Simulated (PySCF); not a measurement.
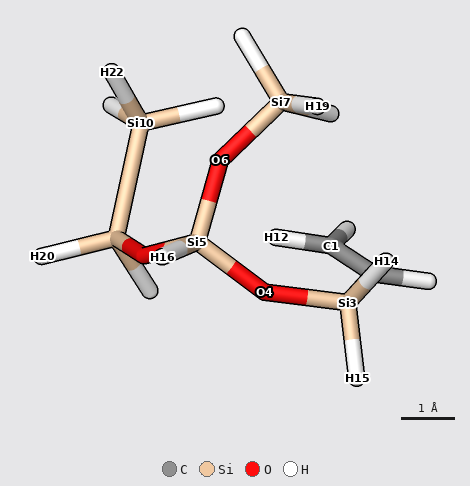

*The input geometry (stick view, seen at an oblique angle; atoms are numbered from 1 in the order of the input).*

**NMR shielding calculation, with input and output: C₂H₁₄O₃Si₅**

The run: NMR shielding calculation of C₂H₁₄O₃Si₅, SMILES C=C[SiH2]O[Si@@H](O[SiH3])O[SiH2][SiH3]. Method and program: GIAO PBE0/6-31G* NMR shielding, non-relativistic, gas phase (PySCF 2.14.0).

The geometry comes from this level: GFN2-xTB. Figures and captions count atoms from 1; the log counts them from 0 in places.

**Input**
```
{"job": {"xc": "PBE0", "basis": "6-31G*", "kind": "nmr", "pop": false}, "charge": 0, "multiplicity": 1}
C     -0.234863     0.405477    -2.269833
C     -1.294051    -0.358959    -2.488190
Si    -2.505859    -0.914387    -1.155778
O     -2.136501    -0.273977     0.288188
Si    -1.128754    -0.126644     1.534651
O      0.126699    -1.131944     1.382332
Si     0.822361    -2.389981     0.640437
O     -0.556148     1.370344     1.596494
Si     0.577933     2.472078     1.188965
Si     2.593524     1.415529     0.832998
H      0.446597     0.708328    -3.051545
H     -0.004750     0.767715    -1.279943
H     -1.486570    -0.695769    -3.500708
H     -2.473600    -2.376952    -1.030134
H     -3.852459    -0.393700    -1.397595
H     -1.844006    -0.400075     2.758854
H      0.973180    -2.099838    -0.786877
H      2.104693    -2.503479     1.330689
H     -0.025652    -3.567912     0.836791
H      0.513831     3.387500     2.335875
H      0.020474     3.178041     0.022590
H      3.080874     0.630924     1.975140
H      3.642262     2.413843     0.565274
H      2.629051     0.503602    -0.321116
```

The first line tells a small driver script what to run in PySCF; the rest is the geometry in Å.

Launch command:
```bash
OMP_NUM_THREADS=1 python <driver script> task.json out
```

**Output**
```
coarse grid: 22232 points
cycle   1  E = -1756.7704483056  dE =  1.112e+00  |g| = 1.183e+00  |ddm| = 4.483e+00
cycle   2  E = -1756.3968193840  dE =  3.736e-01  |g| = 1.808e+00  |ddm| = 2.373e+00
cycle   3  E = -1757.0337762545  dE = -6.370e-01  |g| = 1.083e-01  |ddm| = 1.632e+00
cycle   4  E = -1757.0359825182  dE = -2.206e-03  |g| = 5.900e-02  |ddm| = 1.728e-01
cycle   5  E = -1757.0367862219  dE = -8.037e-04  |g| = 1.664e-02  |ddm| = 6.073e-02
cycle   6  E = -1757.0368468430  dE = -6.062e-05  |g| = 2.912e-03  |ddm| = 1.549e-02
cycle   7  E = -1757.0368489899  dE = -2.147e-06  |g| = 8.133e-04  |ddm| = 3.761e-03
final grid: 190880 points
cycle   8  E = -1756.9144357241  dE = -1.970e-05  |g| = 8.893e-03  |ddm| = 2.645e-02
cycle   9  E = -1756.9144216977  dE =  1.403e-05  |g| = 1.228e-02  |ddm| = 1.702e-02
cycle  10  E = -1756.9144529731  dE = -3.128e-05  |g| = 8.837e-04  |ddm| = 9.750e-03
cycle  11  E = -1756.9144531671  dE = -1.940e-07  |g| = 1.203e-04  |ddm| = 9.194e-04
cycle  12  E = -1756.9144531694  dE = -2.348e-09  |g| = 8.344e-05  |ddm| = 1.842e-04
cycle  13  E = -1756.9144531711  dE = -1.668e-09  |g| = 1.864e-05  |ddm| = 7.914e-05
cycle  14  E = -1756.9144531712  dE = -1.000e-10  |g| = 2.738e-06  |ddm| = 2.222e-05
```

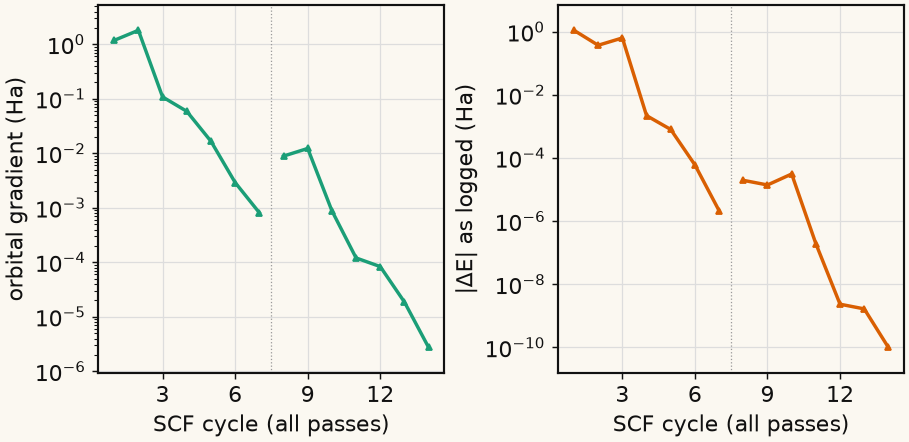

*Convergence of the self-consistent field: orbital gradient and size of the energy change against the SCF cycle. The dotted line marks the change from a coarse to the final integration grid.*

The first 7 cycles use a coarse grid, the final grid takes over at cycle 8, and the field converges after 14 cycles in all.

```
converged SCF energy = -1756.9144531712

GIAO shielding tensors (ppm)
atom      isotropic    diamagn.    paramagn.     s11        s22        s33       span
  0 C       66.159     263.002    -196.843    -47.492     65.320    180.650    228.143
  1 C       68.321     257.440    -189.120    -31.256     60.337    175.882    207.138
  2 Si     426.954     884.704    -457.750    382.076    416.842    481.945     99.869
  3 O      277.327     398.934    -121.607    255.051    278.885    298.045     42.995
  4 Si     473.801     886.300    -412.500    468.895    472.290    480.216     11.321
  5 O      290.897     399.227    -108.329    259.483    293.536    319.674     60.191
  6 Si     431.380     884.356    -452.976    401.069    405.282    487.788     86.719
  7 O      287.385     398.525    -111.140    264.492    294.818    302.845     38.354
  8 Si     417.538     881.950    -464.412    366.884    397.924    487.806    120.923
  9 Si     500.120     884.136    -384.016    490.654    502.277    507.429     16.776
 10 H       25.789      32.345      -6.556     23.839     25.441     28.087      4.248
 11 H       26.053      42.852     -16.799     23.664     25.411     29.085      5.421
 12 H       26.183      28.408      -2.225     25.210     26.094     27.246      2.036
 13 H       26.589      31.344      -4.755     23.031     25.155     31.581      8.550
 14 H       26.767      29.269      -2.503     22.643     24.936     32.722     10.079
 15 H       27.811      30.526      -2.714     23.883     24.589     34.963     11.080
 16 H       26.865      35.335      -8.470     23.286     27.175     30.135      6.849
 17 H       27.043      31.589      -4.546     23.206     25.596     32.327      9.120
 18 H       26.909      31.130      -4.220     23.405     24.855     32.468      9.063
 19 H       26.475      28.480      -2.004     22.317     24.943     32.166      9.849
 20 H       26.375      31.489      -5.114     23.016     25.065     31.044      8.028
 21 H       28.536      31.514      -2.978     25.277     27.236     33.094      7.817
 22 H       29.020      29.628      -0.608     25.891     26.017     35.151      9.260
 23 H       28.552      34.748      -6.196     25.311     28.076     32.269      6.958
```

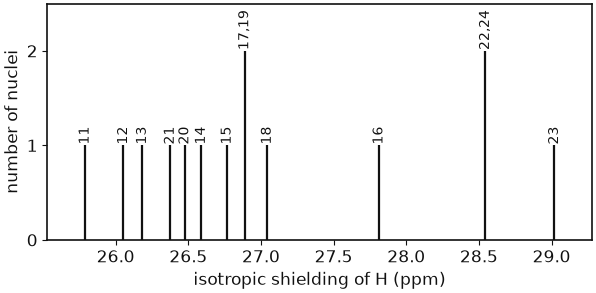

*Isotropic shieldings of the hydrogen nuclei in this fixed geometry, labelled by atom number; shielding grows to the right, so chemical shift grows to the left.*

The least shielded is H11 (25.8 ppm), the most shielded H23 (29.0 ppm).

**Summary**

| quantity | value |
| --- | --- |
| outcome | converged |
| total energy | −1756.914453 hartree |
| HOMO | −7.87 eV |
| LUMO | −0.26 eV |
| dipole moment | 1.76 D |
| isotropic shielding, C | 66.2 to 68.3 ppm |
| isotropic shielding, Si | 417.5 to 500.1 ppm |
| isotropic shielding, O | 277.3 to 290.9 ppm |
| isotropic shielding, H | 25.8 to 29.0 ppm |
| hardware | 1 CPU thread, shared host |
| wall time | 66 s |
| peak memory | 0.9 GiB |

Hardware: one thread of Intel Xeon Platinum 8259CL. The machine was shared with other jobs.
